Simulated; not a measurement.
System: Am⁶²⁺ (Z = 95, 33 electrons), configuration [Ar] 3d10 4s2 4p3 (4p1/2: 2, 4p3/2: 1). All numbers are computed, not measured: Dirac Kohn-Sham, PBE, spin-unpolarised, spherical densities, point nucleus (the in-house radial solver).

Wanted: the large and small radial components of the 4p1/2 spinor.

The spinor has κ = 1: the large component has l = 1 and 2 radial nodes (r = 0.0500 and 0.152 bohr), the small one has l = 0. The small component carries 0.52 % of the norm; ⟨r⟩ = 0.269 bohr and the eigenvalue is −4537 eV.

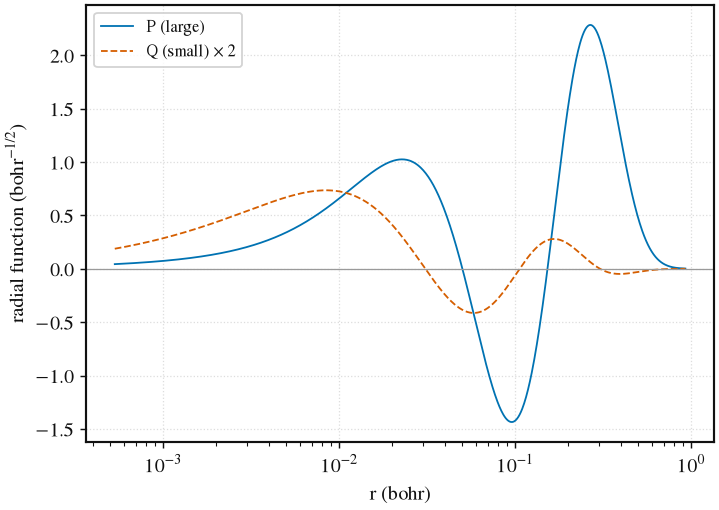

The run behind this took 0.11 s of wall time on one thread (processor not recorded).
